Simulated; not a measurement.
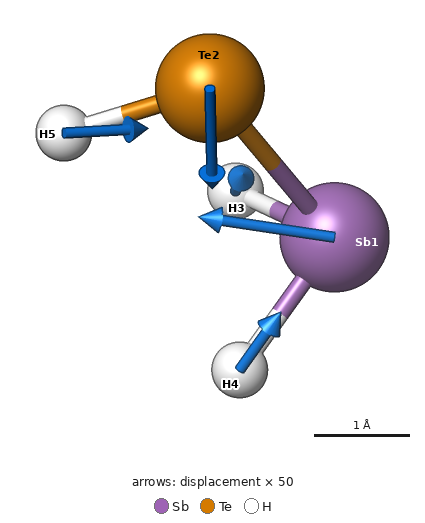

A relaxation of SbH3Te. The starting structure is drawn; blue arrows show the displacements, magnified 50 times. The two geometries are superimposed by the best rigid fit.

The picture is a ball-and-stick view, seen from a free direction.

The start comes from PBE-D4/def2-SVP.

The calculation used RKS PBE0-D4/def2-TZVP.

Input
```yaml
crystal:
  periodic: [false, false, false]
  atoms:
    - {symbol: Sb, position_ang: [-0.763981, -1.008000, -0.548752]}
    - {symbol: Te, position_ang: [0.189544, 1.595085, -1.008750]}
    - {symbol: H, position_ang: [-1.204797, -0.699010, 1.102183]}
    - {symbol: H, position_ang: [0.773065, -1.617287, -0.018594]}
    - {symbol: H, position_ang: [1.055969, 1.655611, 0.432614]}
basis:
  gaussian: {orbitals: def2-TZVP}
hamiltonian: {xc: pbe0, dispersion: d4}
relax: {f_tol: 0.005, max_steps: 150}
```

Run as
```bash
dft run in.yaml --threads 2 --pin off --events-out ev --progress --plain --max-ram 4352MiB
```

Describe the change and its energy.

Answer. Over 3 accepted moves (4 points after the start) the energy falls by 0.56 kcal/mol. Largest force component: 0.46 eV/Å at the start, 0.0025 eV/Å at the end. The line search rejected the trial step at point 1 of the run, counted from 0. The largest moves after the best rigid fit, 0.030 Å, are those of Sb1 and Te2. Largest moves by element: Sb 0.030 Å, Te 0.029 Å, H 0.020 Å. Among the contacts that change: Sb1–Te2 2.810 → 2.765 Å, Sb1–H3 1.736 → 1.709 Å, Te2–H5 1.683 → 1.657 Å. The run took 11 s on 2 threads of Arm Neoverse V2 (shared host).
